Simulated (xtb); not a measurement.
**Geometry relaxation, with input and output: C₃H₈NSi (part 1 of 5)**

The run: geometry relaxation of C₃H₈NSi, multiplicity 2. Method and program: GFN2-xTB (xtb 6.7.1).

The geometry comes from this level: GFN2-xTB.

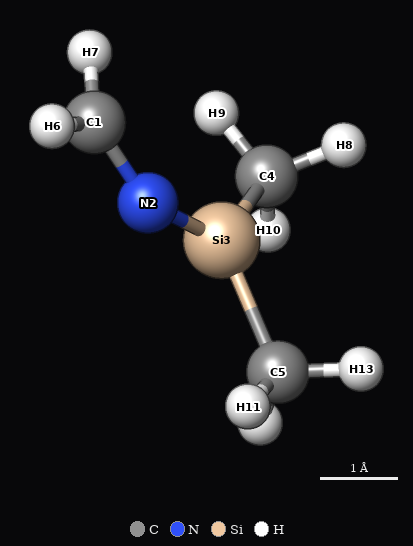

Figure 1. The starting structure (ball-and-stick view, seen at a tilt; atoms are numbered from 1 in the order of the input).

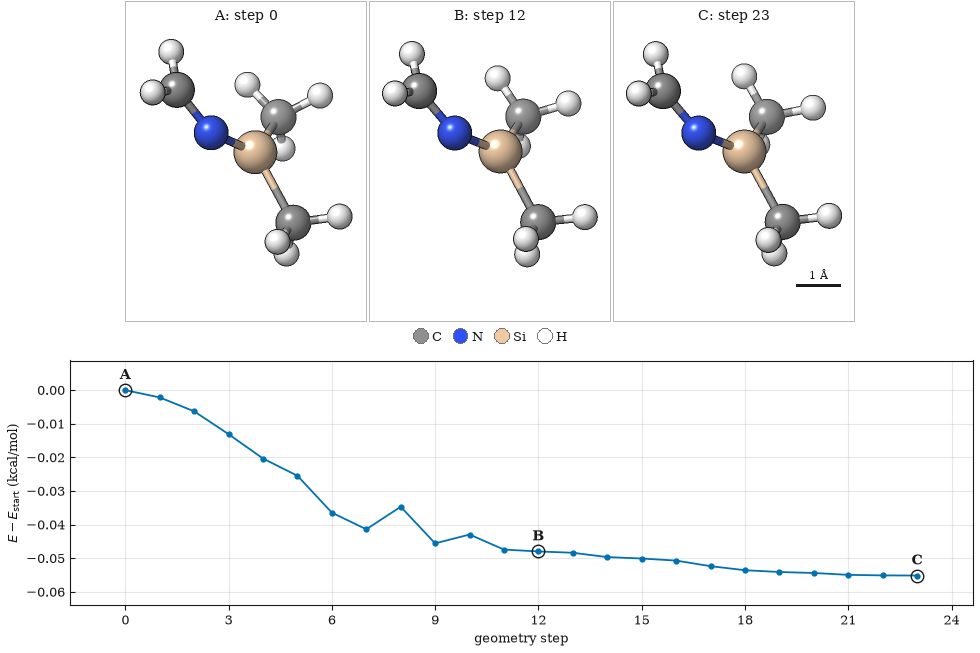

Figure 2. Frames of the relaxation (ball-and-stick view, seen at a tilt) above the curves, on which the letters mark them (steps are counted from 0).

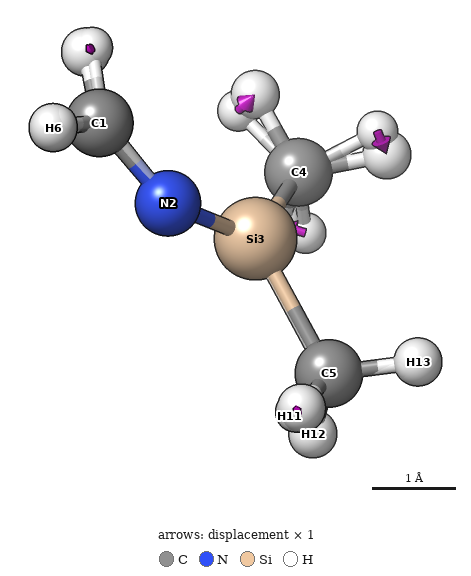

Figure 3. Start (faint) and end (solid) with the displacements as pink arrows, at true length (ball-and-stick view, seen at a tilt). The two geometries are laid on each other by the best rigid fit. H9 moves most after the best rigid fit: 0.33 Å. By element the largest moves are H 0.33 Å, C 0.06 Å, Si 0.04 Å, N 0.01 Å. Over 23 geometry steps the energy falls by 0.06 kcal/mol. (Atoms are counted from 1 in the order of the input.)

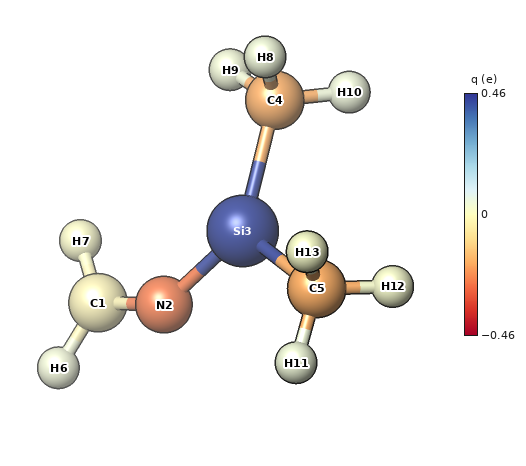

Figure 4. Mulliken charges, as the colour of each atom (ball-and-stick view, seen at a tilt; atoms are numbered from 1 in the order of the input). By element: C −0.19 to −0.03, N −0.26, Si +0.43 and H 0.00 to +0.04 e.

The input and output of the run follow.

### Input file (struc.tmol)
```
$coord
      3.648891071301      3.413544579740     -0.516273177248  c
      2.518513595334      1.272881723025     -0.990065311214  n
     -0.021901925784     -0.273027630486     -0.068370291189  si
     -2.670523164799      0.473943312056      2.248717396521  c
     -0.469559147447     -3.375712262725     -1.772185159674  c
      5.393051592547      3.792207900593     -1.499138631927  h
      2.954435617762      4.834561933675      0.781345060749  h
     -4.346464572946      1.170912101341      1.279401278155  h
     -2.089016641729      1.923041996203      3.584810458415  h
     -3.231715132029     -1.184404745870      3.327864397250  h
      1.119246989093     -3.749197733996     -3.011108504240  h
     -0.628863059753     -4.939139377412     -0.450321735498  h
     -2.176114118813     -3.359611796143     -2.914675780100  h
$end
```

Run as:
```bash
xtb struc.tmol --gfn 2 -u 1 -o vtight | tee struc.out
```

### Log
```
* xtb version 6.7.1
   ID    Z sym.   atoms
    1    6 c      1, 4, 5
    2    7 n      2
    3   14 si     3
    4    1 h      6-13

           -------------------------------------------------
          |                Calculation Setup                |
           -------------------------------------------------

          program call               : xtb struc.tmol --gfn 2 -u 1 -o vtight
          coordinate file            : struc.tmol
          omp threads                :                     1

           -------------------------------------------------
          |                 G F N 2 - x T B                 |
           -------------------------------------------------

      * Hamiltonian:
        H0-scaling (s, p, d)           1.850000    2.230000    2.230000
        zeta-weighting                 0.500000
      * Dispersion:
        s8                             2.700000
        a1                             0.520000
        a2                             5.000000
        s9                             5.000000
      * Repulsion:
        kExp                           1.500000    1.000000
        rExp                           1.000000
      * Coulomb:
        alpha                          2.000000
        third order                    shell-resolved
        anisotropic                    true
        a3                             3.000000
        a5                             4.000000
        cn-shift                       1.200000
        cn-exp                         4.000000
        max-rad                        5.000000

          ...................................................
          :                      SETUP                      :
          :.................................................:
          :  # basis functions                  34          :
          :  # atomic orbitals                  33          :
          :  # shells                           19          :
          :  # electrons                        29          :
          :  max. iterations                   250          :
          :  Hamiltonian                  GFN2-xTB          :
          :  restarted?                      false          :
          :  GBSA solvation                  false          :
          :  PC potential                    false          :
          :  electronic temp.          300.0000000     K    :
          :  accuracy                    1.0000000          :
          :  -> integral cutoff          0.2500000E+02      :
          :  -> integral neglect         0.1000000E-07      :
          :  -> SCF convergence          0.1000000E-05 Eh   :
          :  -> wf. convergence          0.1000000E-03 e    :
          :  Broyden damping             0.4000000          :
          :  net charge                          0          :
          :  unpaired electrons                  1          :
          ...................................................

 iter      E             dE          RMSdq      gap      omega  full diag
   1    -15.2712151 -0.152712E+02  0.449E+00    2.11       0.0  T
   2    -15.2766954 -0.548027E-02  0.336E+00    1.91       1.0  T
   3    -15.2294114  0.472840E-01  0.279E+00    2.50       1.0  T
   4    -15.2994551 -0.700438E-01  0.985E-01    2.04       1.0  T
   5    -15.3016359 -0.218074E-02  0.496E-01    2.00       1.0  T
   6    -15.3014606  0.175258E-03  0.369E-01    2.00       1.0  T
   7    -15.3019666 -0.505946E-03  0.136E-01    2.02       1.0  T
   8    -15.3020544 -0.877881E-04  0.630E-02    2.01       1.0  T
   9    -15.3020680 -0.136311E-04  0.330E-02    2.00       1.0  T
  10    -15.3020696 -0.161949E-05  0.125E-02    2.01       2.2  T
  11    -15.3020696 -0.238407E-07  0.467E-03    2.01       5.9  T
  12    -15.3020697 -0.295597E-07  0.385E-03    2.01       7.2  T
  13    -15.3020698 -0.102578E-06  0.158E-03    2.01      17.6  T
  14    -15.3020698 -0.186813E-07  0.710E-04    2.01      39.1  T
  15    -15.3020698 -0.507037E-08  0.114E-04    2.01     242.6  T

   *** convergence criteria satisfied after 15 iterations ***

         #    Occupation            Energy/Eh            Energy/eV
      -------------------------------------------------------------
         1        2.0000           -0.7139158             -19.4266
       ...           ...                  ...                  ...
         9        2.0000           -0.4684475             -12.7471
        10        2.0000           -0.4668421             -12.7034
        11        2.0000           -0.4414950             -12.0137
        12        2.0000           -0.4331073             -11.7854
        13        2.0000           -0.4035224             -10.9804
        14        2.0000           -0.3548336              -9.6555
        15        1.0000           -0.2684813              -7.3057 (HOMO)
        16                         -0.1947831              -5.3003 (LUMO)
        17                         -0.1544564              -4.2030
        18                         -0.0976230              -2.6565
        19                         -0.0770925              -2.0978
        20                         -0.0310998              -0.8463
       ...                                ...                  ...
        33                          0.8465557              23.0360
      -------------------------------------------------------------
                  HL-Gap            0.0736982 Eh            2.0054 eV
             Fermi-level           -0.2716448 Eh           -7.3918 eV

 SCC (total)                   0 d,  0 h,  0 min,  0.021 sec
 SCC setup                      ...        0 min,  0.000 sec (  0.847%)
 Dispersion                     ...        0 min,  0.000 sec (  0.743%)
 classical contributions        ...        0 min,  0.000 sec (  0.192%)
 integral evaluation            ...        0 min,  0.003 sec ( 12.337%)
 iterations                     ...        0 min,  0.012 sec ( 56.094%)
 molecular gradient             ...        0 min,  0.006 sec ( 28.146%)
 printout                       ...        0 min,  0.000 sec (  1.476%)

         :::::::::::::::::::::::::::::::::::::::::::::::::::::
         ::                     SUMMARY                     ::
         :::::::::::::::::::::::::::::::::::::::::::::::::::::
         :: total energy             -15.076074903766 Eh    ::
         :: gradient norm              0.000586879004 Eh/a0 ::
         :: HOMO-LUMO gap              2.005429009432 eV    ::
         ::.................................................::
         :: SCC energy               -15.302052097671 Eh    ::
         :: -> isotropic ES            0.020381212273 Eh    ::
         :: -> anisotropic ES          0.006937422845 Eh    ::
         :: -> anisotropic XC          0.007052958538 Eh    ::
         :: -> dispersion             -0.007412775491 Eh    ::
         :: repulsion energy           0.225977193905 Eh    ::
         :: add. restraining           0.000000000000 Eh    ::
         :: total charge              -0.000000000000 e     ::
         :::::::::::::::::::::::::::::::::::::::::::::::::::::

      -----------------------------------------------------------
     |                   =====================                   |
     |                        A N C O P T                        |
     |                   =====================                   |
     |               Approximate Normal Coordinate               |
     |                Rational Function Optimizer                |
      -----------------------------------------------------------
      -----------------------------------------------------------
     |                   =====================                   |
     |                        A N C O P T                        |
     |                   =====================                   |
     |               Approximate Normal Coordinate               |
     |                Rational Function Optimizer                |
      -----------------------------------------------------------

          ...................................................
          :                      SETUP                      :
          :.................................................:
          :   optimization level         verytight          :
          :   max. optcycles                   260          :
          :   ANC micro-cycles                  20          :
          :   degrees of freedom                33          :
          :.................................................:
          :   RF solver                   davidson          :
          :   write xtbopt.log                true          :
          :   linear?                        false          :
          :   energy convergence         0.1000000E-06 Eh   :
          :   grad. convergence          0.2000000E-03 Eh/α :
          :   maxmium RF displ.          1.0000000          :
          :   Hlow (freq-cutoff)         0.1000000E-01      :
          :   Hmax (freq-cutoff)         5.0000000          :
          :   S6 in model hess.         20.0000000          :
          ...................................................

generating ANC from exact Hessian ...
Using Lindh-Hessian (1995)
 Shifting diagonal of input Hessian by    6.2985339867892686E-003
 Lowest  eigenvalues of input Hessian
    0.000000    0.000000    0.000000    0.000000    0.000000    0.000000
    0.010000    0.010951    0.011720    0.011909    0.013275    0.014594
    0.034357    0.040528    0.041172    0.042793    0.045436    0.069884
 Highest eigenvalues
    1.082926    1.088041    1.099811    1.225044    1.426083    2.126146

........................................................................
.............................. CYCLE    1 ..............................
........................................................................

 iter      E             dE          RMSdq      gap      omega  full diag
   1    -15.3020698 -0.153021E+02  0.574E-05    2.01       0.0  T
   2    -15.3020698  0.141576E-10  0.422E-05    2.01     658.0  T
   3    -15.3020698 -0.187406E-10  0.323E-05    2.01     858.2  T
     SCC iter.                  ...        0 min,  0.004 sec
     gradient                   ...        0 min,  0.006 sec
 * total energy  :   -15.0760749 Eh     change       -0.6279066E-10 Eh
   gradient norm :     0.0005867 Eh/α   predicted     0.0000000E+00 (-100.00%)
   displ. norm   :     0.0210124 α      lambda       -0.2708210E-05
   maximum displ.:     0.0148620 α      in ANC's #1, #2, #6, ...

........................................................................
.............................. CYCLE    2 ..............................
........................................................................

 iter      E             dE          RMSdq      gap      omega  full diag
   1    -15.3020659 -0.153021E+02  0.116E-02    2.01       0.0  T
   2    -15.3020660 -0.120556E-07  0.687E-03    2.01       4.0  T
   3    -15.3020659  0.544446E-07  0.239E-03    2.01      11.6  T
   4    -15.3020660 -0.542178E-07  0.139E-03    2.01      20.0  T
   5    -15.3020660 -0.700417E-08  0.961E-04    2.01      28.8  T
   6    -15.3020660 -0.122213E-09  0.279E-04    2.01      99.3  T
     SCC iter.                  ...        0 min,  0.005 sec
     gradient                   ...        0 min,  0.006 sec
 * total energy  :   -15.0760783 Eh     change       -0.3441521E-05 Eh
   gradient norm :     0.0002154 Eh/α   predicted    -0.1355511E-05 ( -60.61%)
   displ. norm   :     0.0495581 α      lambda       -0.4932415E-05
   maximum displ.:     0.0331771 α      in ANC's #2, #1, #6, ...

........................................................................
.............................. CYCLE    3 ..............................
........................................................................
```

The xtb run behind this (13 atoms in its input) took 0.62 s of wall time on one thread of Intel Xeon at 2.5 GHz (Skylake/Cascade Lake). The host was shared, so the time is rough.
